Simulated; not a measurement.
Run report: WH2OF4, nudged elastic band

The run: nudged elastic band of WH2OF4. Method and program: RHF/def2-SVP.

It belongs to a series of runs on one base structure; here: band between the two ends.

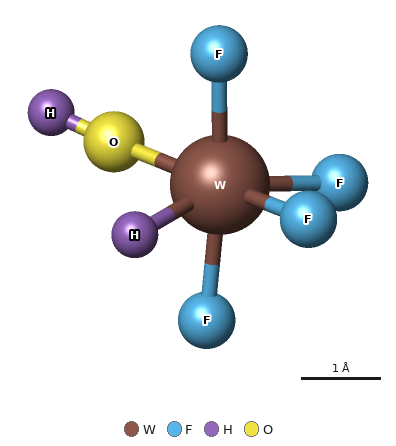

Figure 1. The structure as given in the input (ball-and-stick view, seen at a tilt). Sticks mark near contacts.

## Input file
```yaml
crystal:
  periodic: [false, false, false]
  atoms:
    - { symbol: W, position_ang: [-0.059382, 0.018619, 0.033037] }
    - { symbol: F, position_ang: [0.151333, 0.207985, 1.858986] }
    - { symbol: H, position_ang: [1.623196, 0.05357, 0.173857] }
    - { symbol: O, position_ang: [-0.104972, 1.807183, -0.193136] }
    - { symbol: H, position_ang: [0.06213, 2.69404, -0.476309] }
    - { symbol: F, position_ang: [-1.805452, -0.492112, 0.476986] }
    - { symbol: F, position_ang: [0.334359, -1.785002, 0.027394] }
    - { symbol: F, position_ang: [-0.025913, -0.137184, -1.801315] }
basis:
  gaussian: { orbitals: def2-SVP }
hamiltonian:
  xc: hf
neb:
  order_check: false
  images: 7
  f_tol: 0.05
  max_iterations: 60
  final_atoms:
    - { symbol: W, position_ang: [-0.52377924, 0.27036684, -0.60849363] }
    - { symbol: F, position_ang: [1.90277995, -0.57532196, 2.1526719] }
    - { symbol: H, position_ang: [1.45857754, -1.12541875, 1.58508128] }
    - { symbol: O, position_ang: [-0.79832901, 2.04771255, -0.85645687] }
    - { symbol: H, position_ang: [-0.68791876, 2.97509388, -0.71631204] }
    - { symbol: F, position_ang: [-2.00601659, -0.00524507, 0.45598093] }
    - { symbol: F, position_ang: [0.25154176, -1.26050689, 0.1580449] }
    - { symbol: F, position_ang: [0.57844336, 0.04041839, -2.07101647] }
  initial_path:
    images:
      - { positions_ang: [[-0.059382, 0.018619, 0.033037], [0.151333, 0.207985, 1.858986], [1.623196, 0.05357, 0.173857], [-0.104972, 1.807183, -0.193136], [0.06213, 2.69404, -0.476309], [-1.805452, -0.492112, 0.476986], [0.334359, -1.785002, 0.027394], [-0.025913, -0.137184, -1.801315]] }
      - { positions_ang: [[-0.0440603, 0.01389212, 0.02589037], [0.35244744, 0.16394777, 1.84892774], [1.65320963, 0.04598716, 0.33362794], [-0.08164659, 1.84025554, -0.15054157], [-0.11786512, 2.58607749, -0.53941105], [-1.81605924, -0.3723042, 0.36514712], [0.2544818, -1.80126682, 0.02814475], [-0.02520862, -0.10949006, -1.81228529]] }
      - { positions_ang: [[-0.02873859, 0.00916524, 0.01874374], [0.55356187, 0.11991054, 1.83886947], [1.68322326, 0.03840431, 0.49339887], [-0.05832118, 1.87332808, -0.10794714], [-0.29786024, 2.47811499, -0.6025131], [-1.82666648, -0.25249641, 0.25330825], [0.1746046, -1.81753164, 0.02889549], [-0.02450425, -0.08179611, -1.82325558]] }
      - { positions_ang: [[-0.01341689, 0.00443835, 0.01159711], [0.75467631, 0.07587331, 1.82881121], [1.7132369, 0.03082147, 0.65316981], [-0.03499576, 1.90640062, -0.06535271], [-0.47785535, 2.37015248, -0.66561515], [-1.83727372, -0.13268861, 0.14146937], [0.0947274, -1.83379645, 0.02964624], [-0.02379987, -0.05410217, -1.83422588]] }
      - { positions_ang: [[0.00190481, -0.00028853, 0.00445049], [0.95579075, 0.03183608, 1.81875294], [1.74325053, 0.02323862, 0.81294074], [-0.01167035, 1.93947316, -0.02275828], [-0.65785047, 2.26218998, -0.7287172], [-1.84788096, -0.01288081, 0.02963049], [0.0148502, -1.85006127, 0.03039699], [-0.0230955, -0.02640823, -1.84519617]] }
      - { positions_ang: [[-0.1295162, 0.06737531, -0.14878554], [1.19253805, -0.11995343, 1.90223268], [1.67208228, -0.26392572, 1.00597588], [-0.20833502, 1.966533, -0.23118293], [-0.66536754, 2.44041595, -0.72561591], [-1.88741487, -0.01097188, 0.1362181], [0.07402309, -1.70267268, 0.06230897], [0.12728922, -0.00970157, -1.90165124]] }
      - { positions_ang: [[-0.26093722, 0.13503915, -0.30202157], [1.42928535, -0.27174294, 1.98571242], [1.60091403, -0.55109006, 1.19901101], [-0.40499968, 1.99359285, -0.43960757], [-0.67288461, 2.61864193, -0.72251462], [-1.92694878, -0.00906294, 0.24280571], [0.13319598, -1.55528408, 0.09422094], [0.27767393, 0.00700508, -1.95810632]] }
      - { positions_ang: [[-0.39235823, 0.202703, -0.4552576], [1.66603265, -0.42353245, 2.06919216], [1.52974579, -0.8382544, 1.39204615], [-0.60166435, 2.0206527, -0.64803222], [-0.68040169, 2.7968679, -0.71941333], [-1.96648269, -0.007154, 0.34939332], [0.19236887, -1.40789548, 0.12613292], [0.42805864, 0.02371174, -2.01456139]] }
      - { positions_ang: [[-0.52377924, 0.27036684, -0.60849363], [1.90277995, -0.57532196, 2.1526719], [1.45857754, -1.12541875, 1.58508128], [-0.79832901, 2.04771255, -0.85645687], [-0.68791876, 2.97509388, -0.71631204], [-2.00601659, -0.00524507, 0.45598093], [0.25154176, -1.26050689, 0.1580449], [0.57844336, 0.04041839, -2.07101647]] }
```

Run as:
```bash
dft run input.yaml --threads 2 --pin off --max-ram 3072MiB --backend cpu --events-out ev --progress --plain --runs-dir out
```

## What the program printed
```
Engine: dft, aarch64-unknown-linux-gnu
Functional definition: HF
  exchange = exact_x
  correlation = 0
1159 factors; integrals over basis functions are off by at most 3.0e-4 eV
mean field evaluation 1: about -14681.7104 eV, gradient 7.2e1 eV
mean field evaluation 2: about -14681.9287 eV, gradient 7.2e1 eV
mean field evaluation 4: about -14691.3612 eV, gradient 3.9e0 eV
mean field evaluation 8: about -14691.4591 eV, gradient 5.3e-1 eV
mean field -14691.46165560 eV, -539.9012576130 hartree, gradient 3.0e-5 eV, S^2 0.000000; 0 other end points of the search recorded, 0 dependent functions left out
the calculation of the forces begins
reference -14691.46165560 eV, -539.9012576130 hartree; 30, 30 occupied and 82, 82 virtual orbitals, 1159 factors
1159 factors; integrals over basis functions are off by at most 7.4e-4 eV
mean field evaluation 16: about -14682.5801 eV, gradient 6.7e1 eV
mean field evaluation 32: about -14688.8339 eV, gradient 3.8e0 eV
mean field -14692.10012810 eV, -539.9247210446 hartree, gradient 3.0e-5 eV, S^2 0.000000; 0 other end points of the search recorded, 0 dependent functions left out
[... from here on the field's lines of each further geometry are left out, up to the last ...]
NEB iter   1: max|band force component| = 2.402e1 eV/Å  barrier→ = 4.8837 eV  barrier← = 5.5222 eV  Δτ_max = 0.2000 Å  (1035 SCF iters)
NEB iter   2: max|band force component| = 4.145e0 eV/Å  barrier→ = 3.2340 eV  barrier← = 3.8724 eV  Δτ_max = 0.2000 Å  (438 SCF iters)
NEB iter   3: max|band force component| = 1.928e0 eV/Å  barrier→ = 2.6561 eV  barrier← = 3.2945 eV  Δτ_max = 0.2000 Å  (414 SCF iters)
NEB iter   4: max|band force component| = 3.105e0 eV/Å  barrier→ = 2.0685 eV  barrier← = 2.7070 eV  Δτ_max = 0.1006 Å  (428 SCF iters)
NEB iter   5: max|band force component| = 2.613e0 eV/Å  barrier→ = 1.3883 eV  barrier← = 2.0268 eV  Δτ_max = 0.1005 Å  (412 SCF iters)
NEB iter   6: max|band force component| = 1.440e0 eV/Å  barrier→ = 1.5328 eV  barrier← = 2.1713 eV  Δτ_max = 0.1018 Å  (421 SCF iters)
NEB iter   7: max|band force component| = 3.088e0 eV/Å  barrier→ = 1.7421 eV  barrier← = 2.3806 eV  Δτ_max = 0.0503 Å  (442 SCF iters)
NEB iter   8: max|band force component| = 1.264e0 eV/Å  barrier→ = 1.7583 eV  barrier← = 2.3967 eV  Δτ_max = 0.1006 Å  (408 SCF iters)
NEB iter   9: max|band force component| = 9.937e-1 eV/Å  barrier→ = 1.6013 eV  barrier← = 2.2398 eV  Δτ_max = 0.1968 Å  (446 SCF iters)
NEB iter  10: max|band force component| = 3.634e0 eV/Å  barrier→ = 1.1074 eV  barrier← = 1.7458 eV  Δτ_max = 0.1027 Å  (440 SCF iters)
NEB iter  11: max|band force component| = 1.052e0 eV/Å  barrier→ = 1.1601 eV  barrier← = 1.7986 eV  Δτ_max = 0.2000 Å  (453 SCF iters)
NEB iter  12: max|band force component| = 8.786e-1 eV/Å  barrier→ = 0.8152 eV  barrier← = 1.4537 eV  Δτ_max = 0.2000 Å  (433 SCF iters)
NEB iter  13: max|band force component| = 9.854e-1 eV/Å  barrier→ = 1.2075 eV  barrier← = 1.8460 eV  Δτ_max = 0.1019 Å  (421 SCF iters)
NEB iter  14: max|band force component| = 1.264e0 eV/Å  barrier→ = 1.2627 eV  barrier← = 1.9012 eV  Δτ_max = 0.0504 Å  (417 SCF iters)
NEB iter  15: max|band force component| = 2.142e0 eV/Å  barrier→ = 1.1705 eV  barrier← = 1.8089 eV  CI = image 2  Δτ_max = 0.1018 Å  (450 SCF iters)
NEB iter  16: max|band force component| = 2.111e0 eV/Å  barrier→ = 1.3209 eV  barrier← = 1.9593 eV  CI = image 2  Δτ_max = 0.2000 Å  (446 SCF iters)
NEB iter  17: max|band force component| = 1.039e0 eV/Å  barrier→ = 1.5426 eV  barrier← = 2.1811 eV  CI = image 2  Δτ_max = 0.2000 Å  (445 SCF iters)
NEB iter  18: max|band force component| = 9.007e-1 eV/Å  barrier→ = 1.5650 eV  barrier← = 2.2035 eV  CI = image 2  Δτ_max = 0.1776 Å  (445 SCF iters)
NEB iter  19: max|band force component| = 4.502e-1 eV/Å  barrier→ = 1.5458 eV  barrier← = 2.1843 eV  CI = image 2  Δτ_max = 0.0477 Å  (409 SCF iters)
NEB iter  20: max|band force component| = 2.394e-1 eV/Å  barrier→ = 1.5346 eV  barrier← = 2.1731 eV  CI = image 2  Δτ_max = 0.1077 Å  (438 SCF iters)
NEB iter  21: max|band force component| = 2.011e-1 eV/Å  barrier→ = 1.5141 eV  barrier← = 2.1526 eV  CI = image 2  Δτ_max = 0.0541 Å  (432 SCF iters)
NEB iter  22: max|band force component| = 1.642e-1 eV/Å  barrier→ = 1.5047 eV  barrier← = 2.1432 eV  CI = image 2  Δτ_max = 0.0541 Å  (455 SCF iters)
NEB iter  23: max|band force component| = 1.782e-1 eV/Å  barrier→ = 1.4978 eV  barrier← = 2.1363 eV  CI = image 2  Δτ_max = 0.0271 Å  (455 SCF iters)
NEB iter  24: max|band force component| = 1.073e-1 eV/Å  barrier→ = 1.4949 eV  barrier← = 2.1334 eV  CI = image 2  Δτ_max = 0.0541 Å  (433 SCF iters)
NEB iter  25: max|band force component| = 5.493e-2 eV/Å  barrier→ = 1.4925 eV  barrier← = 2.1310 eV  CI = image 2  Δτ_max = 0.0524 Å  (438 SCF iters)
NEB iter  26: max|band force component| = 8.481e-2 eV/Å  barrier→ = 1.4914 eV  barrier← = 2.1299 eV  CI = image 2  Δτ_max = 0.0263 Å  (436 SCF iters)
NEB iter  27: max|band force component| = 4.990e-2 eV/Å  barrier→ = 1.4908 eV  barrier← = 2.1293 eV  CI = image 2  Δτ_max = 0.0263 Å  (1064 SCF iters)
NEB iter  28: max|band force component| = 6.956e-2 eV/Å  barrier→ = 1.4902 eV  barrier← = 2.1286 eV  CI = image 2  Δτ_max = 0.0265 Å  (53 SCF iters)
NEB iter  29: max|band force component| = 1.152e-1 eV/Å  barrier→ = 1.4898 eV  barrier← = 2.1283 eV  CI = image 2  Δτ_max = 0.0132 Å  (433 SCF iters)
the calculation of the forces begins
reference -14692.09481002 eV, -539.9245256085 hartree; 30, 30 occupied and 82, 82 virtual orbitals, 1161 factors
1159 factors; integrals over basis functions are off by at most 1.0e-3 eV
mean field evaluation 2816: about -14689.5800 eV, gradient 4.6e-3 eV
mean field -14689.97209319 eV, -539.8465172042 hartree, gradient 2.2e-5 eV, S^2 0.000000; 1 other end points of the search recorded, 0 dependent functions left out
the calculation of the forces begins
reference -14689.97209319 eV, -539.8465172042 hartree; 30, 30 occupied and 82, 82 virtual orbitals, 1159 factors
NEB iter  30: max|band force component| = 4.704e-2 eV/Å  barrier→ = 1.4896 eV  barrier← = 2.1280 eV  CI = image 2  Δτ_max = 0.0000 Å  (1166 SCF iters)
```

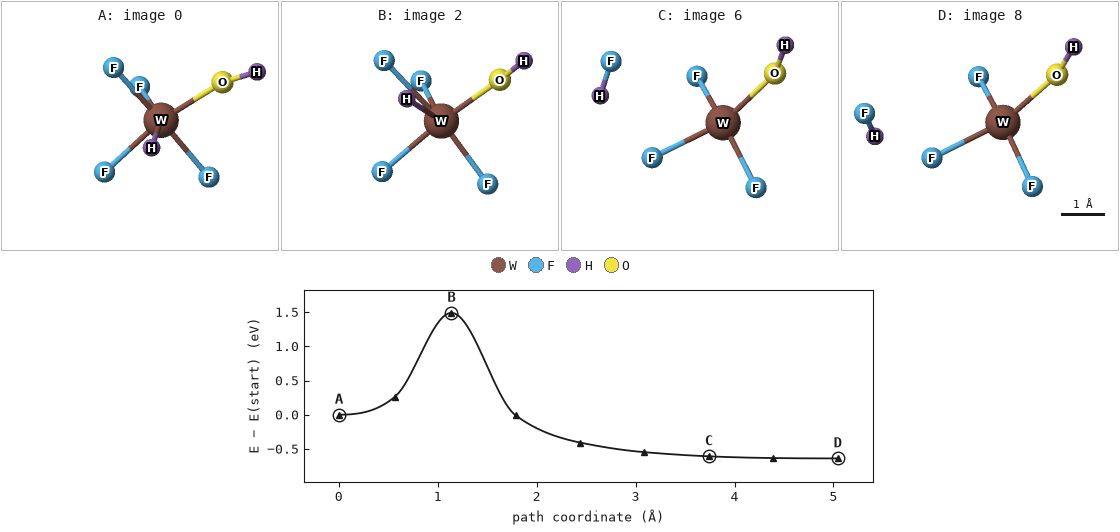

Figure 2. Images of the last band (counted from 0; ball-and-stick, seen at a tilt) above the energy along the path; the line is a cubic interpolation that uses the forces. The highest image is number 2, 1.490 eV above the start and 2.128 eV above the end (the climbing image); the end lies 0.638 eV below the start. The path is 5.04 Å long. The band converged in 30 iterations.

```
Total energy: -14689.97209319 eV, -539.8465172042 hartree
Atom 0 at    -0.124470    -0.042688    -0.216884 Å, force    -0.013564     0.000049     0.000171 eV/Å
Atom 1 at     0.368768     0.143794     1.804913 Å, force    -0.002521     0.008607    -0.003720 eV/Å
Atom 2 at     1.174243     0.223616     0.839627 Å, force     0.008016    -0.007974     0.001924 eV/Å
Atom 3 at    -0.140768     1.763020    -0.397314 Å, force     0.025889    -0.008977     0.004250 eV/Å
Atom 4 at     0.148889     2.661800    -0.411156 Å, force    -0.019190     0.004311    -0.000910 eV/Å
Atom 5 at    -1.714788    -0.359196     0.682706 Å, force     0.000940     0.000410    -0.001930 eV/Å
Atom 6 at     0.546436    -1.760545    -0.135088 Å, force     0.000562     0.000905     0.000222 eV/Å
Atom 7 at    -0.083011    -0.262702    -2.067304 Å, force    -0.000132     0.002669    -0.000008 eV/Å
Dipole moment:     0.407177     0.856412    -0.273100 e Å
this run last wrote the band of iteration 30 to [file]; this run last wrote the band within `neb.f_tol` of iteration 27 to [file]
```

## The last band as extended XYZ (Å, eV, eV/Å)
```
8
Properties=species:S:1:pos:R:3:forces:R:3 image=0 energy=-14691.46166
W    -0.0594    0.0186    0.0330    0.0052  -0.0041   0.0005
F     0.1513    0.2080    1.8590   -0.0004   0.0023  -0.0009
H     1.6232    0.0536    0.1739   -0.0035   0.0021  -0.0015
O    -0.1050    1.8072   -0.1931   -0.0002   0.0080  -0.0038
H     0.0621    2.6940   -0.4763    0.0011  -0.0055   0.0037
F    -1.8055   -0.4921    0.4770   -0.0013  -0.0014  -0.0002
F     0.3344   -1.7850    0.0274   -0.0009  -0.0013  -0.0015
F    -0.0259   -0.1372   -1.8013    0.0000   0.0000   0.0038
8
Properties=species:S:1:pos:R:3:forces:R:3 image=1 energy=-14691.19595
W    -0.0837   -0.0201   -0.0528    0.1349   0.0525   0.4114
F     0.1427    0.1134    1.8349   -0.6199  -0.0560   0.1032
H     1.4452    0.2244    0.4798    0.6481   0.0457  -0.9065
O    -0.1239    1.7616   -0.3411    0.0417  -0.0347   0.1792
H     0.1855    2.6520   -0.4215   -0.0252  -0.0151  -0.0500
F    -1.7778   -0.3634    0.6080   -0.1427  -0.0754  -0.2413
F     0.5014   -1.7617   -0.0983   -0.0344   0.0205   0.1202
F    -0.1141   -0.2391   -1.9095   -0.0025   0.0627   0.3839
8
Properties=species:S:1:pos:R:3:forces:R:3 image=2 energy=-14689.97209
W    -0.1245   -0.0427   -0.2169   -0.0136   0.0000   0.0002
F     0.3688    0.1438    1.8049   -0.0025   0.0086  -0.0037
H     1.1742    0.2236    0.8396    0.0080  -0.0080   0.0019
O    -0.1408    1.7630   -0.3973    0.0259  -0.0090   0.0043
H     0.1489    2.6618   -0.4112   -0.0192   0.0043  -0.0009
F    -1.7148   -0.3592    0.6827    0.0009   0.0004  -0.0019
F     0.5464   -1.7605   -0.1351    0.0006   0.0009   0.0002
F    -0.0830   -0.2627   -2.0673   -0.0001   0.0027   0.0000
8
Properties=species:S:1:pos:R:3:forces:R:3 image=3 energy=-14691.47255
W    -0.3212   -0.0677   -0.4635   -0.3596  -0.0264  -0.4381
F     0.5642    0.1978    1.8178    0.3599   0.0913   0.0130
H     1.2991    0.2075    1.2764    0.2053  -0.0333   0.7853
O    -0.2504    1.7633   -0.4622   -0.1505  -0.0114  -0.1144
H     0.1303    2.6232   -0.3807   -0.0221  -0.0626   0.0342
F    -1.7063   -0.3680    0.7514    0.0049   0.0061   0.1366
F     0.4819   -1.7278   -0.1665   -0.1380   0.0495  -0.0340
F    -0.0223   -0.2613   -2.2731    0.1000  -0.0134  -0.3827
8
Properties=species:S:1:pos:R:3:forces:R:3 image=4 energy=-14691.86858
W    -0.4441   -0.0448   -0.6157   -0.0699   0.0215  -0.0962
F     0.7602    0.3280    1.9189    0.0841   0.0900   0.0730
H     1.5135   -0.0659    1.6131    0.1229  -0.1432   0.1802
O    -0.4086    1.7840   -0.5833   -0.0733   0.0011  -0.0694
H     0.0380    2.5794   -0.3365   -0.0601  -0.0238   0.0082
F    -1.6924   -0.3169    0.7293    0.0078   0.0290  -0.0048
F     0.3891   -1.6709   -0.2299   -0.0450   0.0260  -0.0115
F     0.0196   -0.2258   -2.3964    0.0334  -0.0006  -0.0795
8
Properties=species:S:1:pos:R:3:forces:R:3 image=5 energy=-14692.00893
W    -0.4711    0.0290   -0.6816   -0.0094   0.0205  -0.0173
F     1.0826    0.3016    1.9665    0.0650   0.0060   0.0076
H     1.4362   -0.5111    1.7857   -0.0174  -0.0853   0.0404
O    -0.5380    1.8533   -0.6657   -0.0387   0.0061  -0.0337
H    -0.1466    2.6562   -0.3563   -0.0323   0.0183  -0.0144
F    -1.6657   -0.2448    0.7075    0.0058   0.0180  -0.0035
F     0.4089   -1.5540   -0.2168    0.0138   0.0181   0.0216
F     0.0689   -0.1632   -2.4398    0.0133  -0.0017  -0.0006
8
Properties=species:S:1:pos:R:3:forces:R:3 image=6 energy=-14692.06972
W    -0.4734    0.1212   -0.6525   -0.0105   0.0139  -0.0026
F     1.3666    0.0110    2.0507    0.0248  -0.0210   0.0095
H     1.3806   -0.8146    1.6788   -0.0082  -0.0275  -0.0080
O    -0.6561    1.9314   -0.7328   -0.0120   0.0054  -0.0137
H    -0.3633    2.7973   -0.4926   -0.0208   0.0126  -0.0163
F    -1.6682   -0.1415    0.7342    0.0019   0.0098  -0.0016
F     0.4415   -1.4234   -0.1098    0.0118   0.0079   0.0231
F     0.1477   -0.1142   -2.3765    0.0129  -0.0011   0.0096
8
Properties=species:S:1:pos:R:3:forces:R:3 image=7 energy=-14692.09481
W    -0.4791    0.2142   -0.6379    0.0006   0.0004   0.0005
F     1.5991   -0.3448    2.1821    0.0061  -0.0086   0.0040
H     1.3812   -1.0219    1.6207    0.0032  -0.0040  -0.0035
O    -0.7342    2.0056   -0.8016   -0.0040   0.0013  -0.0037
H    -0.5526    2.9166   -0.6286   -0.0054   0.0030  -0.0054
F    -1.7890   -0.0565    0.6347   -0.0025   0.0031  -0.0014
F     0.3905   -1.3261   -0.0040   -0.0024   0.0041   0.0053
F     0.3593   -0.0200   -2.2659    0.0044   0.0006   0.0043
8
Properties=species:S:1:pos:R:3:forces:R:3 image=8 energy=-14692.10013
W    -0.5238    0.2704   -0.6085    0.0022   0.0078  -0.0087
F     1.9028   -0.5753    2.1527   -0.0158  -0.0211  -0.0226
H     1.4586   -1.1254    1.5851    0.0171   0.0218   0.0231
O    -0.7983    2.0477   -0.8565   -0.0002  -0.0304   0.0047
H    -0.6879    2.9751   -0.7163    0.0035   0.0207   0.0005
F    -2.0060   -0.0052    0.4560    0.0010  -0.0013  -0.0047
F     0.2515   -1.2605    0.1580   -0.0005   0.0028   0.0003
F     0.5784    0.0404   -2.0710   -0.0073  -0.0002   0.0076
```

## Results in brief

```tsv
quantity	value
outcome	converged
highest image above the start	1.490 eV
highest image above the end	2.128 eV
hardware	2 threads of Arm Neoverse V2, 24 GiB of memory available, shared host
wall time	5.6 min (CPU time 11 min)
peak memory	0.3 GiB
```

## Remarks

Whether the highest image is a saddle point, and of what order, was not checked.
